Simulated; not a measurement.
# C2H3N: harmonic frequencies at the relaxed geometry from a Python script

At which frequencies does C2H3N vibrate? A script is to give harmonic frequencies at the relaxed geometry; the system is C2H3N. SMILES: C=C=N.

Program: the Python package of the program. Level of theory: Hartree-Fock/6-31G*. These are calculated values, not measurements.

### 1 The system

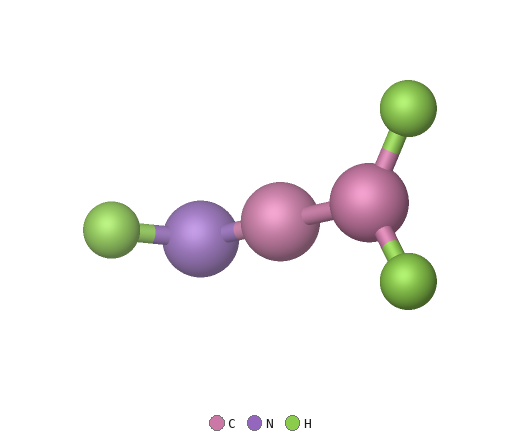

The starting structure, viewed from a chosen angle; carbon pink, nitrogen purple, hydrogen green.

No structure file is read: the coordinates are typed or built in the script.

### 2 The script

c2h3n.py reads:

```python
"""Harmonic frequencies of C2H3N at its relaxed geometry."""

import itertools

import dft as az
from ase import Atoms
from ase.data import atomic_numbers, covalent_radii
from ase.thermochemistry import IdealGasThermo
import numpy as np
from rdkit import Chem
from rdkit.Chem import AllChem

# a force-field geometry from the SMILES
rd = Chem.AddHs(Chem.MolFromSmiles("C=C=N"))
AllChem.EmbedMolecule(rd, randomSeed=648)
AllChem.UFFOptimizeMolecule(rd)
system = az.Crystal.molecule()
for atom, xyz in zip(rd.GetAtoms(), rd.GetConformer().GetPositions()):
    system = system.atom(atom.GetSymbol(), xyz.round(5).tolist())

job = system.calculation()
job = job.basis(gaussian="6-31G*")
job = job.functional("hf")
symbols = [site.symbol for site in system.cartesian_sites]
start = np.array([site.position_ang for site in system.cartesian_sites], dtype=float)
rep = job.relax(force_tolerance=0.003, max_steps=100).run().report
end = np.array(rep["positions_ang"])

# pairs closer than 1.2 times the sum of covalent radii, before or after
radius = [covalent_radii[atomic_numbers[s]] for s in symbols]
span = lambda where, i, j: np.linalg.norm(where[i] - where[j])
bonded = [(i, j) for i, j in itertools.combinations(range(len(symbols)), 2) if min(span(start, i, j), span(end, i, j)) < 1.2 * (radius[i] + radius[j])]
print("pair        before    after (A)")
for i, j in bonded:
    print(f"{symbols[i]}{i}-{symbols[j]}{j}".ljust(10), f"{span(start, i, j):8.4f} {span(end, i, j):8.4f}")
for first, second in list(itertools.combinations(bonded, 2)):
    shared = set(first) & set(second)
    if shared and symbols[(j := shared.pop())] != "H":
        i, k = sorted((set(first) | set(second)) - {j})
        u, v = end[i] - end[j], end[k] - end[j]
        angle = np.degrees(np.arccos(np.clip(u @ v / np.linalg.norm(u) / np.linalg.norm(v), -1, 1)))
        print(f"final angle {symbols[i]}{i}-{symbols[j]}{j}-{symbols[k]}{k}: {angle:.2f} deg")

# same settings at the minimum
minimum = az.Crystal.molecule()
for symbol, place in zip(symbols, end):
    minimum = minimum.atom(symbol, place.tolist())
vibrating = (
    minimum.calculation()
    .basis(gaussian="6-31G*")
    .functional("hf")
    .phonons(temperatures=(298.15, 498.15, 100))
)
vib = vibrating.run().report["vibrations"]
sums = vib["harmonic_sums"]
modes = [m["omega_inv_cm"] for m in sums["modes_at_gamma"] if m["rigid_motion"] == "no"]
print("frequencies (1/cm):", " ".join(f"{w:.0f}" for w in modes))
print("imaginary modes:", sum(w < 0 for w in modes), " zero-point energy:", round(sums["zero_point_energy_ev"], 4), "eV")
# rigid rotor and ideal gas, symmetry number taken as one
gas = IdealGasThermo(vib_energies=[w / 8065.544 for w in modes if w > 0], geometry="linear" if len(modes) == 3 * len(symbols) - 5 else "nonlinear",
                     atoms=Atoms(symbols, positions=end), symmetrynumber=1, spin=0.0)
print(f"H(298 K) - E = {gas.get_enthalpy(298.15, verbose=False):.4f} eV")
print(f"S(298 K, 1 bar) = {96485.33 * gas.get_entropy(298.15, 1e5, verbose=False):.1f} J/(mol K) with symmetry number 1")
```

### 3 The run

On the command line:

```bash
python c2h3n.py
```

Output:

```text
pair        before    after (A)
C0-C1        1.3025   1.3012
C0-H3        1.0814   1.0726
C0-H4        1.0814   1.0726
C1-N2        1.2696   1.2125
N2-H5        1.0434   1.0055
final angle C1-C0-H3: 120.17 deg
final angle C1-C0-H4: 120.17 deg
final angle C0-C1-N2: 176.48 deg
final angle H3-C0-H4: 119.66 deg
final angle C1-N2-H5: 115.10 deg
frequencies (1/cm): 460 518 859 988 1113 1142 1262 1590 2271 3361 3452 3728
imaginary modes: 0  zero-point energy: 1.286 eV
H(298 K) - E = 1.4058 eV
S(298 K, 1 bar) = 247.8 J/(mol K) with symmetry number 1
```

Wall time 26 s (1 thread of Arm Neoverse V1, shared host); peak memory 0.26 GiB.

### 4 Run by run

The 2 runs, in the order started:

| run | kind of run | energy from run 2 (eV) | SCF cycles in all | CPU time (s) |
| --- | --- | --- | --- | --- |
| 1 | relaxation | 0.0000 | 80 | 8.2 |
| 2 | phonons | 0.0000 | 247 | 16 |

### 5 How the relaxation of run 1 went

Relaxation path:

```
step  E - E(step 1) (eV)  largest force component (eV/Å)
   1              0.0000                          4.8516
   2              0.1744                          2.2131
   3             -0.1589                          0.9332
   4             -0.2022                          0.8185
   5             -0.2078                          0.8553
   6             -0.2323                          0.0423
   7             -0.2324                          0.0381
   8             -0.2325                          0.0220
   9             -0.2326                          0.0114
  10             -0.2326                          0.0110
  11             -0.2326                          0.0048
  12             -0.2326                          0.0027
```

Step 1 is the start. Step 2 was tried and not accepted.

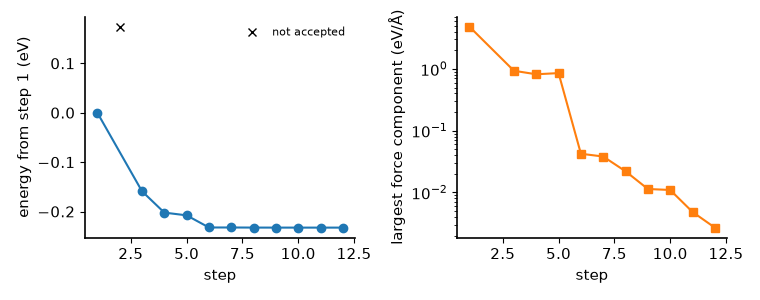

Energy and largest force along the relaxation.

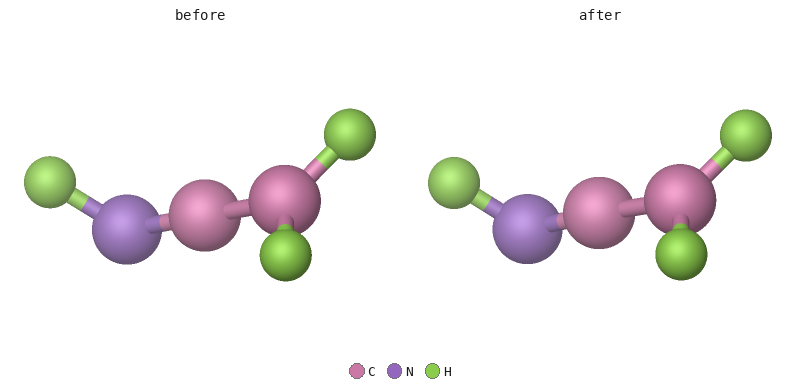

The structure before (left) and after (right) the relaxation, drawn at the same scale.

Before: Bond lengths: C1–C2 1.303 Å, C2–N3 1.270 Å, C1–H4 1.081 Å, C1–H5 1.081 Å, N3–H6 1.043 Å. Angles: C1–C2–N3 180.0°, C2–C1–H4 120.0°, C2–C1–H5 120.0°, H4–C1–H5 120.0°, C2–N3–H6 120.0°.

After: Bond lengths: C1–C2 1.301 Å, C2–N3 1.212 Å, C1–H4 1.073 Å, C1–H5 1.073 Å, N3–H6 1.006 Å. Angles: C1–C2–N3 176.5°, C2–C1–H4 120.2°, C2–C1–H5 120.2°, H4–C1–H5 119.7°, C2–N3–H6 115.1°.

### 6 Vibrations

Frequencies (cm⁻¹; negative: imaginary): 460, 518, 859, 988, 1113, 1142, 1262, 1590, 2271, 3361, 3452, 3728.

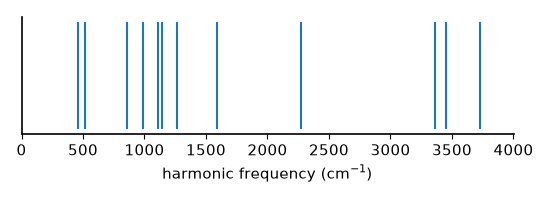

The harmonic frequencies as lines of equal height (no intensities).

### 7 What came out

```
                             quantity        value
                        runs compared            2
     moves of the relaxation of run 1           10
               energy gained in run 1     0.233 eV
last largest force component of run 1  0.0027 eV/Å
                    highest frequency    3728 cm⁻¹
                      imaginary modes            0
                    zero-point energy     1.286 eV
```

What this shows: Run 1: After 10 moves the largest shift is 0.093 Å, of atom 6 (H). All frequencies are real, so the geometry is a minimum. The values are harmonic; measured fundamentals also hold anharmonic shifts, mostly downward for stretches. The frequencies are harmonic and unscaled, in a modest basis. The entropy takes a symmetry number of 1; a symmetric molecule's is lower by R ln(sigma).
